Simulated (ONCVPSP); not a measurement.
# An ONCV potential for bismuth, from input to tests

Do these settings give a usable potential? It is generated, then checked for transferability, scattering, ghosts and hardness.

Program: ONCVPSP 4.0.1.1 (patched build). Reference atom: LDA (Perdew-Wang 92), scalar-relativistic, spherical and spin-unpolarised. All values are calculated.

## (1) Starting point

The settings as typed:

* element: bismuth (Bi, Z = 83)
* type: optimised norm-conserving Vanderbilt (ONCV)
* frozen core: [Xe] 4f14 5d10
* valence charge: 5
* reference configuration: 6s2 6p3
* partial waves: 6s: rc 1.55 bohr, ncon 3, nbas 6, qcut 4 1/bohr, 2 projectors, debl 0.4 Ha; 6p: rc 1.80 bohr, ncon 3, nbas 6, qcut 4.1 1/bohr, 2 projectors, debl 2.5 Ha
* local potential: polynomial inside 1.00 bohr (lpopt 1, dvloc0 0 Ha)
* core correction: Teter function, fcfact 5.5, rcfact 1.15

The nodes and maxima of the atom's own shells, from an earlier all-electron run, set the scale for the radii.

All-electron outer shells of the reference configuration (LDA (PZ), scalar-relativistic, ld1.x):

| shell | level (eV) | outermost node (bohr) | outermost maximum (bohr) |
| --- | --- | --- | --- |
| 5p | -95.96 | 0.48 | 0.86 |
| 5d | -27.18 | 0.51 | 1.03 |
| 6s | -14.76 | 0.98 | 1.86 |
| 6p | -4.77 | 1.14 | 2.44 |

## (2) Generating the potential

File Bi.dat:

```
# ATOM AND REFERENCE CONFIGURATION
# atsym  z   nc   nv     iexc    psfile
  Bi 83.00   13    2  -001012      upf
#
#   n    l    f
    1    0    2.00
    2    0    2.00
    2    1    6.00
    3    0    2.00
    3    1    6.00
    3    2   10.00
    4    0    2.00
    4    1    6.00
    4    2   10.00
    4    3   14.00
    5    0    2.00
    5    1    6.00
    5    2   10.00
    6    0    2.00
    6    1    3.00
#
# PSEUDOPOTENTIAL AND OPTIMIZATION
# lmax
    1
#
#   l,   rc,      ep,       ncon, nbas, qcut
    0    1.55    0.00    3    6    4.00
    1    1.80    0.00    3    6    4.10
#
# LOCAL POTENTIAL
# lloc, lpopt,  rc(5),   dvloc0
    4    1    1.00    0.00
#
# VANDERBILT-KLEINMAN-BYLANDER PROJECTORs
# l, nproj, debl
    0    2    0.40
    1    2    2.50
#
# MODEL CORE CHARGE
# icmod, fcfact, rcfact
    3    5.50    1.15
#
# LOG DERIVATIVE ANALYSIS
# epsh1, epsh2, depsh
   -2.00    5.00    0.02
#
# OUTPUT GRID
# rlmax, drl
    6.00    0.01
#
# TEST CONFIGURATIONS
# ncnf
    4
# nvcnf
#   n    l    f
    2
    6    0    2.00
    6    1    2.00
#
    2
    6    0    2.00
    6    1    1.00
#
    2
    6    0    2.00
    6    1    0.00
#
    2
    6    0    1.00
    6    1    4.00
#
```

Launch:

```
$ oncvpsp.x < Bi.dat > Bi.out
```

The output, Bi.out (without the consistency checks and plot data):

```text
ONCVPSP  (Optimized Norm-Conservinng Vanderbilt PSeudopotential)
scalar-relativistic version 4.0.1.1, modified

#   n    l    f        energy (Ha)
    1    0    2.00    -3.3301525E+03
    2    0    2.00    -5.9838156E+02
    2    1    6.00    -5.1195593E+02
    3    0    2.00    -1.4442886E+02
    3    1    6.00    -1.1974708E+02
    3    2   10.00    -9.4948255E+01
    4    0    2.00    -3.3121553E+01
    4    1    6.00    -2.5034508E+01
    4    2   10.00    -1.5798368E+01
    4    3   14.00    -5.6206749E+00
    5    0    2.00    -5.8074299E+00
    5    1    6.00    -3.5264709E+00
    5    2   10.00    -9.9915966E-01
    6    0    2.00    -5.4235648E-01
    6    1    3.00    -1.7524314E-01

Reference configufation results
  iterations    22
  all-electron total energy (Ha)   -2.15193107D+04

Begin loop to  construct optimized pseudo wave functions
and semi-local pseudopoentials for all angular momenta

WARNING wellstate: negative energy specified for n= 7 l=  0
WARNING scattering state with energy  0.25000000
WARNING will be used for the first projector

   Wellstate for l =  0  n =  7
     eigenvalue =   0.2500
     asymptotic potential =   0.7500
     half-point radius =  5.5668

Calculating optimized projector #   1

 for l=   0

    Fraction of norm inside rc  0.184871
    Optimizing pswf for qcut=   3.99 a_B^-1,  ecut=   7.96 Ha
    Residual kinetic energy error=  5.63D-03 Ha

    Energy error per electron        Cutoff
         Ha          eV             Ha
         0.01000     0.27211        5.23
         0.00100     0.02721       38.02
         0.00010     0.00272       49.42

Calculating optimized projector #   2

 for l=   0

    Fraction of norm inside rc  0.062812
    Optimizing pswf for qcut=   3.99 a_B^-1,  ecut=   7.96 Ha
    Residual kinetic energy error=  8.89D-04 Ha

    Energy error per electron        Cutoff
         Ha          eV             Ha
         0.01000     0.27211        4.83
         0.00100     0.02721        7.74
         0.00010     0.00272       61.54
         0.00001     0.00027       75.36

   Wellstate for l =  1  n =  8
     eigenvalue =   2.3248
     asymptotic potential =   2.8248
     half-point radius =  4.0625

Calculating optimized projector #   1

 for l=   1

    Fraction of norm inside rc  0.107351
    Optimizing pswf for qcut=   4.11 a_B^-1,  ecut=   8.44 Ha
    Residual kinetic energy error=  1.28D-03 Ha

    Energy error per electron        Cutoff
         Ha          eV             Ha
         0.01000     0.27211        1.82
         0.00100     0.02721       15.19
         0.00010     0.00272       47.49
         0.00001     0.00027       97.38

Calculating optimized projector #   2

 for l=   1

    Fraction of norm inside rc  0.107355
    Optimizing pswf for qcut=   4.11 a_B^-1,  ecut=   8.44 Ha
    Residual kinetic energy error=  4.42D-02 Ha

    Energy error per electron        Cutoff
         Ha          eV             Ha
         0.01000     0.27211       11.61
         0.00100     0.02721       31.56
         0.00010     0.00272       63.19

Construct Vanderbilt / Kleinmman-Bylander projectors

B matrix Hermiticity error, ll=   0
   1   2    5.4982E-05

  Orthonormal projector coefficients  1.9778E+01  6.8124E+00

B matrix Hermiticity error, ll=   1
   1   2   -1.4971E-04

  Orthonormal projector coefficients  1.6078E+01  4.3956E+00

Model core correction analysis
  based on d2Exc/dn_idn_j

d2excae - all-electron derivatives

   -2.005215D-02   -1.541363D-02
   -1.541308D-02   -1.911390D-02

d2excps - pseudofunction derivatives with no core correction

   -3.840214D-02   -2.308985D-02
   -2.309292D-02   -2.297431D-02

rms 2nd derivative error    1.083431E-02

rmatch, rhocmatch    1.9508    0.6017

Teter function model core charge with specified parameters

d2excps - pseudofunction derivatives with core correction

   -2.755911D-02   -1.887922D-02
   -1.887922D-02   -2.105938D-02

rms 2nd derivative error    4.587038E-03

Pseudoatom total energy   -5.548448

Diagnostic tests using Vanderbilt-Kleinman-Bylander pseudopotentials
  1 or more projectors used as specified by nproj input data

   l    rcore       rmatch      e in        delta e   norm test  slope test

   0   1.5541243   1.6013109  -0.5423565  -0.0000760   0.9999635   1.0003386
run_diag: lschvkbbe ERROR   2   1   0  60  2.50000009E-01  1.75000008E-01
   0   1.5541243   1.6013109   0.2500000  -0.0750000   0.0308062   0.1590491

   1   1.8048257   1.8596241  -0.1752431  -0.0000663   0.9997882   1.0003747
run_diag: lschvkbbe ERROR   2   2   1  60  2.32475686E+00  2.04228117E+00
   1   1.8048257   1.8596241   2.3247569  -0.2824757   0.1062844   0.1436759

 Testing for bound ghosts
   n   l    E NL Schr. Eq   E Basis Diag.   E Cutoff

       0                       -5.068660     76.66  WARNING - GHOST(-)
   1   0       -0.542432       -0.529865     76.66

       1                       -2.278386     46.37  WARNING - GHOST(-)
   2   1       -0.175309       -0.145794     46.37

 Testing for highly-localized positive-energy ghosts
       l    <radius>/rc     E Basis Diag.   E Cutoff

       0        0.429510        8.825079     76.66  WARNING - GHOST(+)

       1        0.451309       16.001654     46.37  WARNING - GHOST(+)

Test configuration 0

   n   l     f        eae           eps        diff
   1   0  2.0000-3330.15245566
   2   0  2.0000 -598.38156257
   2   1  6.0000 -511.95593054
   3   0  2.0000 -144.42885564
   3   1  6.0000 -119.74708189
   3   2 10.0000  -94.94825476
   4   0  2.0000  -33.12155303
   4   1  6.0000  -25.03450823
   4   2 10.0000  -15.79836772
   4   3 14.0000   -5.62067486
   5   0  2.0000   -5.80742995
   5   1  6.0000   -3.52647088
   5   2 10.0000   -0.99915966
   6   0  2.0000   -0.54235648   -0.54243244   -7.60D-05
   6   1  3.0000   -0.17524314   -0.17530939   -6.63D-05

    Total energies and differences
      AE_ref= -2.15193107D+04  AE_tst= -2.15193107D+04  dif=  0.00D+00
      PS_ref= -5.54844751D+00  PS_tst= -5.54844751D+00  dif=  2.66D-15
      PSP excitation error= -2.66D-15

Test configuration 1

   n   l     f        eae           eps        diff
   1   0  2.0000-3330.45571486
   2   0  2.0000 -598.68382198
   2   1  6.0000 -512.25827829
   3   0  2.0000 -144.73086746
   3   1  6.0000 -120.04910291
   3   2 10.0000  -95.25023556
   4   0  2.0000  -33.42340993
   4   1  6.0000  -25.33634686
   4   2 10.0000  -16.10016945
   4   3 14.0000   -5.92243802
   5   0  2.0000   -6.10871166
   5   1  6.0000   -3.82762216
   5   2 10.0000   -1.29879103
   6   0  2.0000   -0.82506670   -0.82621906   -1.15D-03
   6   1  2.0000   -0.43042884   -0.43065212   -2.23D-04

    Total energies and differences
      AE_ref= -2.15193107D+04  AE_tst= -2.15190113D+04  dif=  2.99D-01
      PS_ref= -5.54844751D+00  PS_tst= -5.24876118D+00  dif=  3.00D-01
      PSP excitation error= -2.58D-04

Test configuration 2

   n   l     f        eae           eps        diff
   1   0  2.0000-3330.80829073
   2   0  2.0000 -599.03446842
   2   1  6.0000 -512.60908759
   3   0  2.0000 -145.08096191
   3   1  6.0000 -120.39921226
   3   2 10.0000  -95.60028234
   4   0  2.0000  -33.77311502
   4   1  6.0000  -25.68600307
   4   2 10.0000  -16.44974295
   4   3 14.0000   -6.27191748
   5   0  2.0000   -6.45693788
   5   1  6.0000   -4.17541226
   5   2 10.0000   -1.64347395
   6   0  2.0000   -1.14360653   -1.14667839   -3.07D-03
   6   1  1.0000   -0.71819985   -0.71885804   -6.58D-04

    Total energies and differences
      AE_ref= -2.15193107D+04  AE_tst= -2.15184395D+04  dif=  8.71D-01
      PS_ref= -5.54844751D+00  PS_tst= -4.67626198D+00  dif=  8.72D-01
      PSP excitation error= -9.57D-04

Test configuration 3

   n   l     f        eae           eps        diff
   1   0  2.0000-3331.20036166
   2   0  2.0000 -599.42357695
   2   1  6.0000 -512.99844150
   3   0  2.0000 -145.46915157
   3   1  6.0000 -120.78742265
   3   2 10.0000  -95.98841027
   4   0  2.0000  -34.16062510
   4   1  6.0000  -26.07342650
   4   2 10.0000  -16.83702985
   4   3 14.0000   -6.65904373
   5   0  2.0000   -6.84186917
   5   1  6.0000   -4.55951036
   5   2 10.0000   -2.02264980
   6   0  2.0000   -1.48745456   -1.49283234   -5.38D-03

    Total energies and differences
      AE_ref= -2.15193107D+04  AE_tst= -2.15175682D+04  dif=  1.74D+00
      PS_ref= -5.54844751D+00  PS_tst= -3.80372696D+00  dif=  1.74D+00
      PSP excitation error= -2.18D-03

Test configuration 4

   n   l     f        eae           eps        diff
   1   0  2.0000-3330.21780642
   2   0  2.0000 -598.44583929
   2   1  6.0000 -512.02008690
   3   0  2.0000 -144.49364313
   3   1  6.0000 -119.81184572
   3   2 10.0000  -95.01292366
   4   0  2.0000  -33.18647686
   4   1  6.0000  -25.09939368
   4   2 10.0000  -15.86318577
   4   3 14.0000   -5.68545852
   5   0  2.0000   -5.87141746
   5   1  6.0000   -3.58985053
   5   2 10.0000   -1.05837683
   6   0  1.0000   -0.58046346   -0.58228681   -1.82D-03
   6   1  4.0000   -0.19932261   -0.20004078   -7.18D-04

    Total energies and differences
      AE_ref= -2.15193107D+04  AE_tst= -2.15189365D+04  dif=  3.74D-01
      PS_ref= -5.54844751D+00  PS_tst= -5.17366089D+00  dif=  3.75D-01
      PSP excitation error= -6.25D-04
```

Wall time 4.4 s (1 thread of Neoverse-N1, shared host).

The projector energies used in the s channel were -0.542, 0.250 Ha; the program set a typed value aside.

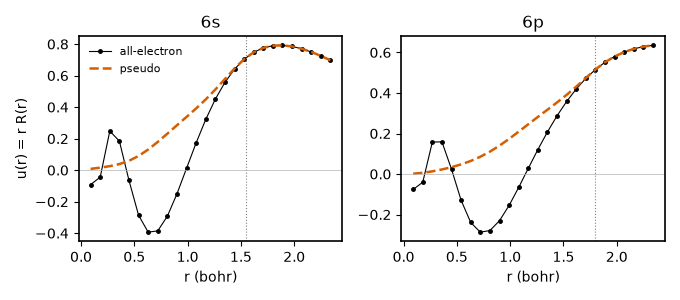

All-electron and pseudo partial waves (6s, 6p), with the matching radii dotted. The curves join 26 sampled radii, too few to resolve the innermost nodes.

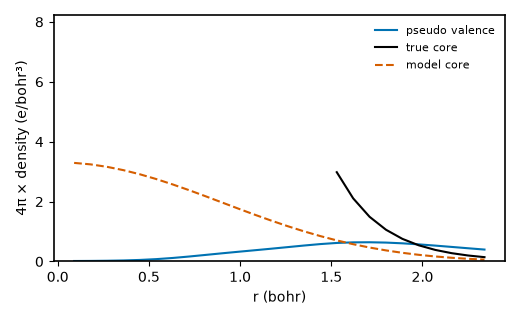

Valence density, true core and model core. The true core is left out near the nucleus, where the program caps it.

## (3) Transferability, from the output's test configurations

The tests as a table, with energies relative to 6s2 6p3.

| valence configuration | charge | ΔE all-electron (eV) | error AE − PS (meV) |
| --- | --- | --- | --- |
| 6s2 6p2 | +1 | 8.148 | -7.0 |
| 6s2 6p1 | +2 | 23.707 | -26 |
| 6s2 6p0 | +3 | 47.417 | -59 |
| 6s1 6p4 | 0 | 10.181 | -17 |

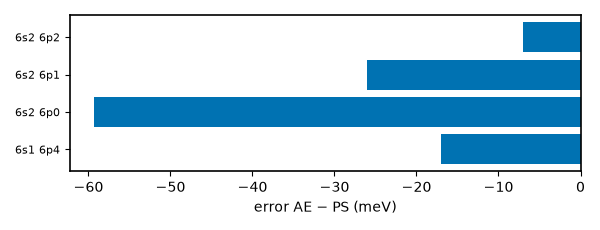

Error of the potential in each test configuration.

## (4) Does it scatter like the atom?

Taken from the files of the generation run. The phase is arctan(r·R′/R) of the radial function R, unwrapped, with energies in Ha. A pole is an energy at which the radial function vanishes at the test radius. The pseudo phase is shifted by a multiple of π to meet the all-electron one at the reference energy. Levels narrower than the energy grid can be missing from the poles. The last column is the largest difference on the grid between −0.5 and +0.5 Ha.

| channel | radius (bohr) | reference (Ha) | poles AE | poles PS | window around the reference with phases within 0.05 rad (Ha) | largest difference near zero (rad) |
| --- | --- | --- | --- | --- | --- | --- |
| s | 1.57 | -0.54 | none | none | the whole range | 0.000 |
| p | 1.83 | -0.18 | 4.29 | 4.36 | above -1.7 | 0.002 |

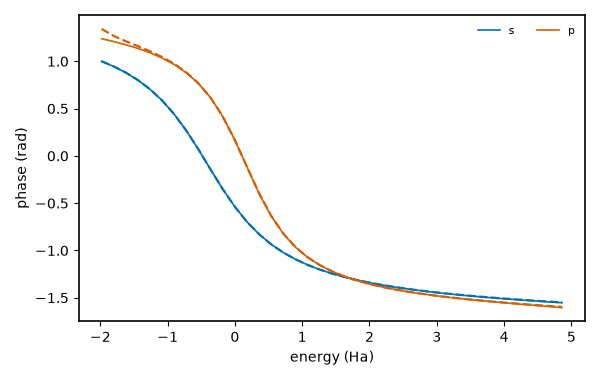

All-electron (solid) and pseudo (dashed) phases against energy.

## (5) Plane-wave cutoff and ghosts

Read off the output, the cutoffs (Ha) at which the residual kinetic energy of the hardest occupied pseudo-wave falls to 1 and 0.1 mHa per electron: 38 Ha and 49 Ha.

The program's own ghost test: GHOST(-) flagged for s at -137.9 eV, p at -62.0 eV; GHOST(+) flagged for s at 240.1 eV, p at 435.4 eV.

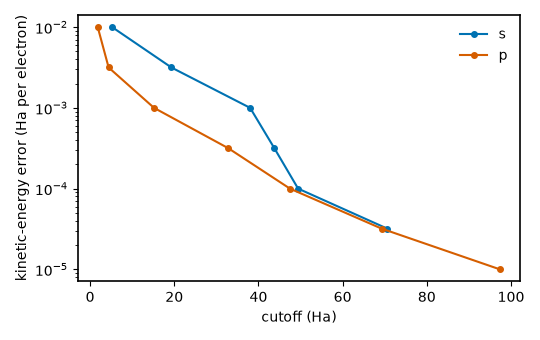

Convergence profile of the first projector's wave in each channel.

## (6) What came out

```
                                                quantity                            value
  cutoffs for 1 and 0.1 mHa per electron, occupied waves                  38 Ha and 49 Ha
                                            bound ghosts  s at -137.93 eV, p at -62.00 eV
                                          GHOST(+) flags         s at 240 eV, p at 435 eV
                            largest test error (AE − PS)             -59 meV, for 6s2 6p0
largest phase difference near zero energy, channels read                        0.002 rad
 rms error of d²Exc/dn², without and with the model core               10.83 and 4.59 mHa
                 projector energies reset by the program              s: -0.542, 0.250 Ha
```

**Reading.** A bound ghost (s, p) makes it unfit for use: electrons can fall into a state that the atom doesn't have. The worst unpolarised test, 6s2 6p0, is off by 59 meV on 47.4 eV; by total energies transferability rates as fair. That test lies far up in energy; among those under 40 eV, nearer to bonding, the largest error is 26 meV. It counts as hard, with 38 Ha needed at the looser tolerance. At the looser tolerance the 6s wave is the slowest; 6p needs 15 Ha. Near zero energy the phases of the channels with partial waves agree within 0.002 rad. The program also flags highly localised states, GHOST(+) (s, p). These are tests on the free atom; a crystal test is still owed.
